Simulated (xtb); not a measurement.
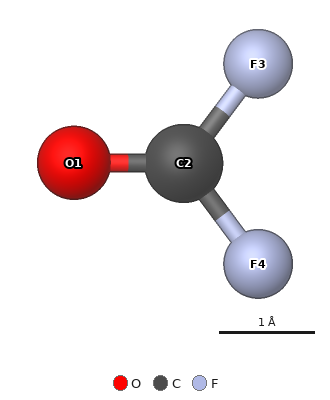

The input geometry (ball-and-stick view, seen on its broad side; atoms are numbered from 1 in the order of the input). Bond lengths as drawn: C–F 1.32 Å and C–O 1.16 Å.

# Run report: CF$_{2}$O, molecular dynamics

- system: CF$_{2}$O
- method: GFN2-xTB (xtb 6.7.1 later snapshot)

The geometry was optimised with GFN2-xTB.

**The input (geom.xyz)**
```
4

O     -1.243469    -0.157495     0.154023
C     -0.102439    -0.012994     0.012652
F      0.850705    -0.823421     0.422570
F      0.495192     0.993910    -0.589255
```

**File detailed.inp**
```
$md
   temp=200
   time=0.2
   step=0.25
   dump=20
   hmass=1
   shake=0
   nvt=false
$end
```

Run as:
```bash
xtb geom.xyz --md -I detailed.inp -u 0 --gfn2 -P 1 | tee run.log
```

**What the program printed**
```
* xtb version 6.7.1
   ID    Z sym.   atoms
    1    8 O      1
    2    6 C      2
    3    9 F      3, 4

           -------------------------------------------------
          |                Calculation Setup                |
           -------------------------------------------------

          program call               : xtb geom.xyz --md -I detailed.inp -u 0 --gfn2 -P 1
          coordinate file            : geom.xyz
          omp threads                :                     1

           -------------------------------------------------
          |                 G F N 2 - x T B                 |
           -------------------------------------------------

      * Hamiltonian:
        H0-scaling (s, p, d)           1.850000    2.230000    2.230000
        zeta-weighting                 0.500000
      * Dispersion:
        s8                             2.700000
        a1                             0.520000
        a2                             5.000000
        s9                             5.000000
      * Repulsion:
        kExp                           1.500000    1.000000
        rExp                           1.000000
      * Coulomb:
        alpha                          2.000000
        third order                    shell-resolved
        anisotropic                    true
        a3                             3.000000
        a5                             4.000000
        cn-shift                       1.200000
        cn-exp                         4.000000
        max-rad                        5.000000

          ...................................................
          :                      SETUP                      :
          :.................................................:
          :  # basis functions                  16          :
          :  # atomic orbitals                  16          :
          :  # shells                            8          :
          :  # electrons                        24          :
          :  max. iterations                   250          :
          :  Hamiltonian                  GFN2-xTB          :
          :  restarted?                      false          :
          :  GBSA solvation                  false          :
          :  PC potential                    false          :
          :  electronic temp.          300.0000000     K    :
          :  accuracy                    1.0000000          :
          :  -> integral cutoff          0.2500000E+02      :
          :  -> integral neglect         0.1000000E-07      :
          :  -> SCF convergence          0.1000000E-05 Eh   :
          :  -> wf. convergence          0.1000000E-03 e    :
          :  Broyden damping             0.4000000          :
          :  net charge                          0          :
          :  unpaired electrons                  0          :
          ...................................................

 iter      E             dE          RMSdq      gap      omega  full diag
   1    -15.7088382 -0.157088E+02  0.644E+00    7.33       0.0  T
   2    -15.7462484 -0.374102E-01  0.314E+00    6.06       1.0  T
   3    -15.7484858 -0.223739E-02  0.185E+00    6.48       1.0  T
   4    -15.7495155 -0.102974E-02  0.860E-02    6.30       1.0  T
   5    -15.7495311 -0.155881E-04  0.290E-02    6.32       1.7  T
   6    -15.7495308  0.285903E-06  0.163E-02    6.32       3.1  T
   7    -15.7495314 -0.555050E-06  0.137E-03    6.32      36.4  T
   8    -15.7495314 -0.125389E-08  0.511E-04    6.32      97.8  T
   9    -15.7495314 -0.466706E-09  0.634E-05    6.32     788.3  T

   *** convergence criteria satisfied after 9 iterations ***

         #    Occupation            Energy/Eh            Energy/eV
      -------------------------------------------------------------
         1        2.0000           -0.9235129             -25.1301
       ...           ...                  ...                  ...
         6        2.0000           -0.6725488             -18.3010
         7        2.0000           -0.6404195             -17.4267
         8        2.0000           -0.5861091             -15.9488
         9        2.0000           -0.5796114             -15.7720
        10        2.0000           -0.5750485             -15.6479
        11        2.0000           -0.5692037             -15.4888
        12        2.0000           -0.5418841             -14.7454 (HOMO)
        13                         -0.3097021              -8.4274 (LUMO)
        14                          0.0612841               1.6676
        15                          0.1474829               4.0132
        16                          0.7232793              19.6814
      -------------------------------------------------------------
                  HL-Gap            0.2321820 Eh            6.3180 eV
             Fermi-level           -0.4257931 Eh          -11.5864 eV

 SCC (total)                   0 d,  0 h,  0 min,  0.002 sec
 SCC setup                      ...        0 min,  0.000 sec (  3.026%)
 Dispersion                     ...        0 min,  0.000 sec (  1.031%)
 classical contributions        ...        0 min,  0.000 sec (  0.290%)
 integral evaluation            ...        0 min,  0.000 sec ( 11.973%)
 iterations                     ...        0 min,  0.001 sec ( 58.434%)
 molecular gradient             ...        0 min,  0.000 sec ( 19.770%)
 printout                       ...        0 min,  0.000 sec (  4.772%)

         :::::::::::::::::::::::::::::::::::::::::::::::::::::
         ::                     SUMMARY                     ::
         :::::::::::::::::::::::::::::::::::::::::::::::::::::
         :: total energy             -15.669161065769 Eh    ::
         :: gradient norm              0.000047963663 Eh/a0 ::
         :: HOMO-LUMO gap              6.317993032546 eV    ::
         ::.................................................::
         :: SCC energy               -15.749531348952 Eh    ::
         :: -> isotropic ES            0.043677781031 Eh    ::
         :: -> anisotropic ES          0.004601012415 Eh    ::
         :: -> anisotropic XC         -0.011210074580 Eh    ::
         :: -> dispersion             -0.001064863689 Eh    ::
         :: repulsion energy           0.080370283184 Eh    ::
         :: add. restraining           0.000000000000 Eh    ::
         :: total charge               0.000000000000 e     ::
         :::::::::::::::::::::::::::::::::::::::::::::::::::::

           -------------------------------------------------
          |                Property Printout                |
           -------------------------------------------------

    * Orbital Energies and Occupations

         #    Occupation            Energy/Eh            Energy/eV
      -------------------------------------------------------------
         1        2.0000           -0.9235129             -25.1301
         2        2.0000           -0.9121462             -24.8208
         3        2.0000           -0.8221754             -22.3725
         4        2.0000           -0.6982085             -18.9992
         5        2.0000           -0.6814819             -18.5441
         6        2.0000           -0.6725488             -18.3010
         7        2.0000           -0.6404195             -17.4267
         8        2.0000           -0.5861091             -15.9488
         9        2.0000           -0.5796114             -15.7720
        10        2.0000           -0.5750485             -15.6479
        11        2.0000           -0.5692037             -15.4888
        12        2.0000           -0.5418841             -14.7454 (HOMO)
        13                         -0.3097021              -8.4274 (LUMO)
        14                          0.0612841               1.6676
        15                          0.1474829               4.0132
        16                          0.7232793              19.6814
      -------------------------------------------------------------
                  HL-Gap            0.2321820 Eh            6.3180 eV
             Fermi-level           -0.4257931 Eh          -11.5864 eV

     #   Z          covCN         q      C6AA      α(0)
     1   8          0.857    -0.262    19.112     5.861
     2   6          2.424     0.556    18.300     6.976
     3   9          0.791    -0.147    10.702     3.864
     4   9          0.791    -0.147    10.702     3.864

 Mol. C6AA /au·bohr⁶  :        227.817472
 Mol. C8AA /au·bohr⁸  :       4792.893867
 Mol. α(0) /au        :         20.566060

Wiberg/Mayer (AO) data.
largest (>0.10) Wiberg bond orders for each atom

 ---------------------------------------------------------------------------
     #   Z sym  total        # sym  WBO       # sym  WBO       # sym  WBO
 ---------------------------------------------------------------------------
     1   8      2.193 --     2      1.887     4      0.153     3      0.153
     2   6      3.896 --     1      1.887     3      1.004     4      1.004
     3   9      1.217 --     2      1.004     1      0.153
     4   9      1.217 --     2      1.004     1      0.153
 ---------------------------------------------------------------------------

Topologies differ in total number of bonds
Writing topology from bond orders to xtbtopo.mol

molecular dipole:
                 x           y           z       tot (Debye)
 q only:        0.134       0.017      -0.017
   full:        0.225       0.028      -0.028       0.580
molecular quadrupole (traceless):
                xx          xy          yy          xz          yz          zz
 q only:       -1.338      -0.107       0.219       0.212       0.769       1.118
  q+dip:       -2.245      -0.081       0.075       0.329       1.771       2.170
   full:       -2.779      -0.131       0.183       0.415       2.044       2.596

           -------------------------------------------------
          | TOTAL ENERGY              -15.669161065769 Eh   |
          | GRADIENT NORM               0.000047963663 Eh/α |
          | HOMO-LUMO GAP               6.317993032546 eV   |
           -------------------------------------------------
           -------------------------------------------------
          |               Molecular Dynamics                |
           -------------------------------------------------
 trajectories on xtb.trj or xtb.trj.<n>

 MD time /ps        :    0.20
 dt /fs             :    0.25
 SCC accuracy       :    2.00
 temperature /K     :  200.00
 max steps          :   800
 block length (av.) :  5000
 dumpstep(trj) /fs  :   20.00    80
 dumpstep(coords)/fs: 1000.00  4000
 H atoms mass (amu) :     1
 # deg. of freedom  :    12
 SHAKE off
         time (ps)    <Epot>      Ekin   <T>   T     Etot       error
      0    0.00      0.00000   0.0076    0.    0.   -15.66156    0.0000
    200    0.05    -15.59005   0.0015   62.   78.   -15.66684    0.0001
    400    0.10    -15.62894   0.0016   62.   87.   -15.66684    0.0000
    600    0.15    -15.64193   0.0013   61.   66.   -15.66685    0.0000
 average properties
 Epot               :  -15.648453154645622
 Epot (accurate SCC):  -15.668003186288034
 Ekin               :   1.1740150894614175E-003
 Etot               :  -15.647279139556161
 T                  :   61.787498904274479
 normal exit of md()

------------------------------------------------------------------------
------------------------------------------------------------------------
 total:
 *  cpu-time:     0 d,  0 h,  0 min,  0.670 sec
 * ratio c/w:     1.000 speedup
 SCF:
 *  cpu-time:     0 d,  0 h,  0 min,  0.002 sec
 * ratio c/w:     1.000 speedup
 MD:
 *  cpu-time:     0 d,  0 h,  0 min,  0.661 sec
 * ratio c/w:     1.000 speedup
```

**Trajectory as extended XYZ (Å, eV, eV/Å), 10 frames, from step=0 to step=9**
```
4
Properties=species:S:1:pos:R:3 step=0 time_fs=0.0 energy=-426.37959
O    -1.2435   -0.1575    0.1540
C    -0.1024   -0.0130    0.0126
F     0.8507   -0.8234    0.4226
F     0.4952    0.9939   -0.5893
4
Properties=species:S:1:pos:R:3 step=1 time_fs=20.0 energy=-426.35122
O    -1.2239   -0.1493    0.1591
C    -0.0857   -0.0148   -0.0171
F     0.8454   -0.8432    0.4381
F     0.4774    1.0081   -0.5922
4
Properties=species:S:1:pos:R:3 step=2 time_fs=40.0 energy=-426.33613
O    -1.2592   -0.1661    0.1469
C    -0.1112   -0.0047    0.0596
F     0.8560   -0.8150    0.4065
F     0.5126    0.9876   -0.5989
4
Properties=species:S:1:pos:R:3 step=3 time_fs=60.0 energy=-426.34026
O    -1.2403   -0.1485    0.1690
C    -0.1086   -0.0310   -0.0311
F     0.8521   -0.8062    0.4206
F     0.4989    0.9806   -0.5742
4
Properties=species:S:1:pos:R:3 step=4 time_fs=80.0 energy=-426.33988
O    -1.2344   -0.1579    0.1472
C    -0.0929    0.0097    0.0352
F     0.8538   -0.8574    0.4314
F     0.4823    1.0140   -0.6086
4
Properties=species:S:1:pos:R:3 step=5 time_fs=100.0 energy=-426.36111
O    -1.2359   -0.1551    0.1583
C    -0.0951   -0.0268    0.0142
F     0.8414   -0.8113    0.4143
F     0.4974    0.9887   -0.5875
4
Properties=species:S:1:pos:R:3 step=6 time_fs=120.0 energy=-426.35126
O    -1.2631   -0.1551    0.1652
C    -0.1230   -0.0160   -0.0097
F     0.8686   -0.8111    0.4173
F     0.5108    0.9817   -0.5812
4
Properties=species:S:1:pos:R:3 step=7 time_fs=140.0 energy=-426.34328
O    -1.2250   -0.1591    0.1419
C    -0.0840    0.0126    0.0475
F     0.8436   -0.8440    0.4228
F     0.4790    0.9998   -0.6033
4
Properties=species:S:1:pos:R:3 step=8 time_fs=160.0 energy=-426.34276
O    -1.2377   -0.1501    0.1689
C    -0.0979   -0.0462   -0.0236
F     0.8468   -0.8251    0.4311
F     0.4953    1.0105   -0.5894
4
Properties=species:S:1:pos:R:3 step=9 time_fs=180.0 energy=-426.34174
O    -1.2611   -0.1640    0.1492
C    -0.1197    0.0133    0.0379
F     0.8657   -0.8111    0.4050
F     0.5098    0.9706   -0.5855
```

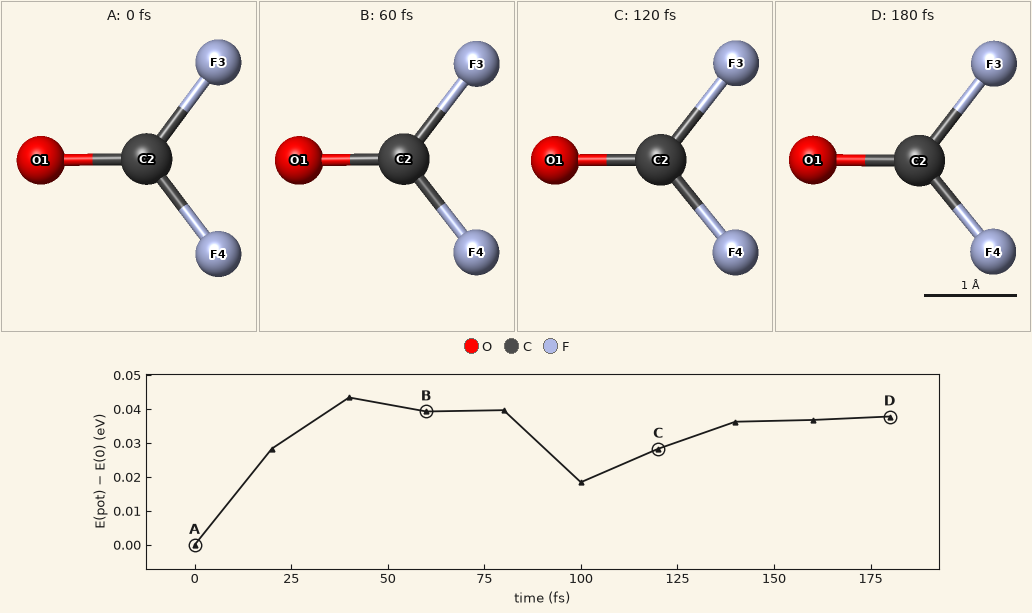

Frames of the molecular dynamics (ball-and-stick, seen on its broad side) above the curves, on which the letters mark them. The trajectory kept here has 10 frames over 180 fs. The potential energy ends 0.038 eV above its first value. After an unweighted best fit of the last frame on the first, the root-mean-square displacement is 0.03 Å.

**Results in brief**

| quantity | value |
| --- | --- |
| outcome | finished |
| trajectory | 10 frames kept, 180 fs |
| electrons treated | 24 |
| potential energy (first step) | −15.669161 hartree |
| dispersion energy (first step) | −0.001065 hartree |
| basis functions (first step) | 16 |
| hardware | 1 thread of Arm Neoverse V1, 24 GiB of memory available, shared host |
| wall time | 0.68 s |
| peak memory | 0.073 GiB |

Settings chosen away from the usual ones: method = gfn2-xtb; task = md; geo = {"prev": "A"}; x = {"md_temperature": 200, "md_time": 0.2, "time_step": 0.25, "md_dump": 20, "hydrogen_mass": 1, "shake": 0, "nvt": "false"}. So short a trajectory is not equilibrated.
